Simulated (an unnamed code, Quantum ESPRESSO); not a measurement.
# 1T-SnS2, 3 layers, AA stacking: the dipole at a withheld member of a series

How the rows were computed: Quantum ESPRESSO 7.5, PBE, GBRV ultrasoft. Cell and atoms are relaxed without a field with a D3(BJ) correction and then held. Sawtooth field with dipole correction, 17 Å of vacuum in the starting cell, Fermi-Dirac smearing of 0.002 Ry; bands along a path at each field. The series steps the field along the normal.

| field along the normal | dipole (e Å) |
| --- | --- |
| 0 V/Å | −0.000 |
| 0.05 V/Å | 0.047 |
| 0.1 V/Å | 0.094 |
| 0.2 V/Å | 0.188 |
| 0.4 V/Å | 0.376 |

**Question.** What is the dipole at 0.3 V/Å?

**Fit.** The rows at 0.2 V/Å and 0.4 V/Å give a slope of (0.376 − (0.188))/(0.4 − (0.2)) = 0.94, so a straight line gives 0.282 e Å. A parabola through these and the row at 0.1 V/Å gives 0.282 e Å.

**The withheld run.** 0.282 e Å. The line misses by 0.000 and the parabola by 0.000 e Å. Both misses are under 5 % of the step from the nearer row.

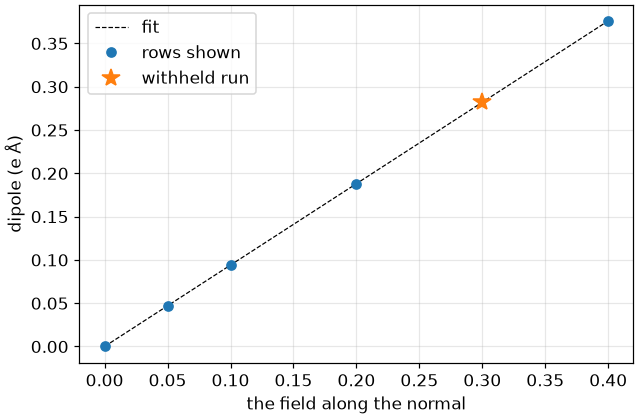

The rows shown, the fit and the withheld run.

**Limits.** Ions are held; semilocal gaps are too small; in strong fields empty levels can belong to the vacuum; one stacking. Members without a usable value, or on the other side of zero field or charge, are not listed.

Measured cost of this study's runs, whether or not they are used above (PBE, SnS2, 9 atoms), all on 4 MPI ranks of Arm Neoverse V1, shared host:

| program | run | k-mesh | cutoff | runs | wall time |
| --- | --- | --- | --- | --- | --- |
| Quantum ESPRESSO's pw.x | SCF | 12×12×1 | 40 Ry | 11 | 5.4 to 13 min each |
| Quantum ESPRESSO's pp.x | post-processing | – | – | 11 | 1.1 to 1.2 s each |
| Quantum ESPRESSO's pw.x | bands at fixed density | – | 40 Ry | 11 | 1.8 to 2 min each |

Each time is that of one step. Some steps read the files of earlier runs, which need not all be listed here.
